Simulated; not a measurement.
## Electronic structure of CH5FGe in real space

Input file:

```
crystal:
  periodic: [false, false, false]
  atoms:
    - {symbol: Ge, position_ang: [0.479620, -0.674215, 0.345457]}
    - {symbol: H, position_ang: [0.429212, -0.793163, 1.875237]}
    - {symbol: H, position_ang: [1.913839, -0.798065, -0.187973]}
    - {symbol: C, position_ang: [-0.474608, 0.864132, -0.343144]}
    - {symbol: H, position_ang: [-0.018778, 1.788790, 0.016001]}
    - {symbol: H, position_ang: [-1.512872, 0.832118, -0.011853]}
    - {symbol: H, position_ang: [-0.449136, 0.859313, -1.433090]}
    - {symbol: F, position_ang: [-0.367277, -2.078901, -0.260634]}
basis:
  gaussian: {orbitals: def2-TZVP, initial_orbitals: start.molden}
hamiltonian: {xc: pbe0, dispersion: d4}
scf: {omitted_lower_state_checks: [starts]}
output: {orbitals: {seedname: orbitals}}
```

Launched as:

```sh
dft run in.yaml --threads 4 --pin off --events-out ev --progress --plain --max-ram 3916MiB
```

Geometry: r2SCAN-D4/def2-TZVP.

Theory: RKS PBE0-D4/def2-TZVP.

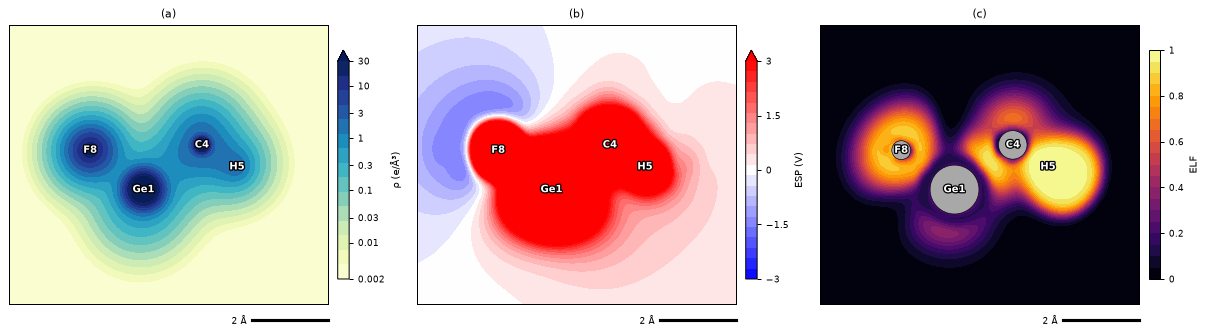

Figure 1. (a) total electron density; (b) electrostatic potential; (c) electron localisation function on the plane of atoms Ge1, C4 and H5. Grey discs cover the atomic cores in the ELF map.

**Interpret the plot.**

The plane passes through Ge, C, H and F nuclei. Ge–F (1.75 Å): ρ at the midpoint is about 0.95 e/Å³; the ELF peaks at about 0.80 in the valence shell of F, 0.5 Å from its nucleus, and is about 0.25 at the midpoint. C–Ge (1.94 Å): the density is about 0.91 e/Å³ at the midpoint; the ELF peaks at about 0.90 between the atoms: a covalent bond. C–H (1.09 Å): the density is about 1.9 e/Å³ at the midpoint; the ELF climbs to about 1 towards the hydrogen, as it does in any bond to H; an ordinary covalent bond to hydrogen. The ELF also peaks beside F8, away from the bonds: lone-pair regions. In this plane, outside the dense part of the molecule, the potential is most negative (−1.6 V) near F8.

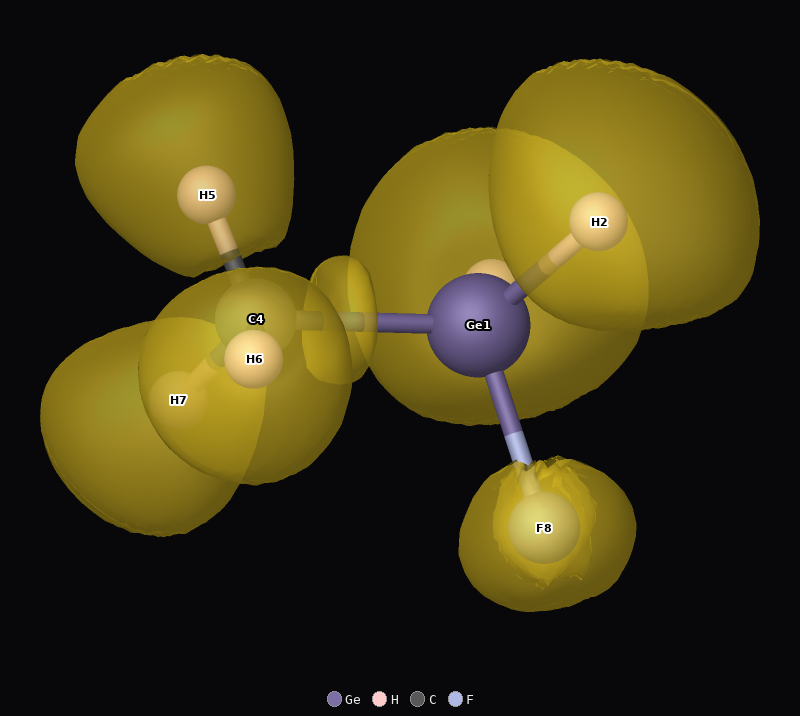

Figure 2. Isosurface of the ELF at 0.8 (yellow), seen at an oblique angle. Only the valence region is drawn (cores and ρ < 0.01 e/Å³ removed).

**Identify the bonds, lone pairs and shells in this picture.**

The ELF exceeds this value in five regions around hydrogen nuclei, one lobe of the valence shell of C pointing towards Ge (polar bonds) and one region wrapped around F (its valence shell).

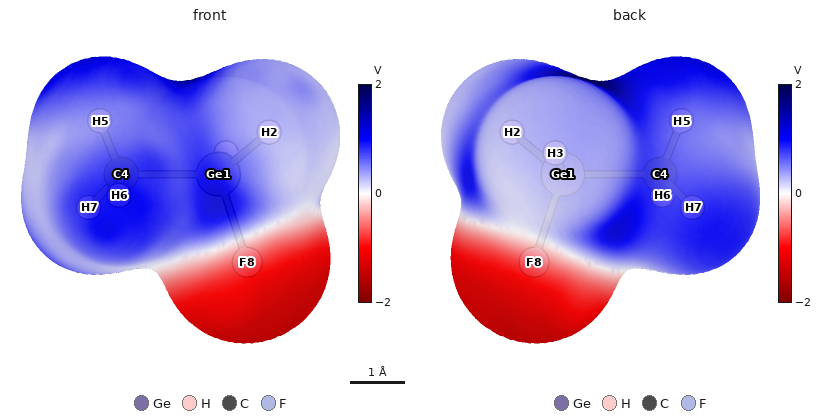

Figure 3. The molecular electrostatic potential painted on the density surface at 0.002 e/bohr³, seen from the front and from behind; red is negative and blue positive.

**Which sites attract a positive test charge, and which a negative one?**

A positive charge is drawn to the negative regions and a negative charge to the positive ones. The most negative region (about −1.4 V) lies over F8, the most positive (about +1.9 V) over Ge1.

Timing: the PBE0-D4/def2-TZVP single point behind this (8 atoms in its input) needed 2.1 s on 4 threads of Arm Neoverse V1. The host was shared, and the program was a development build.
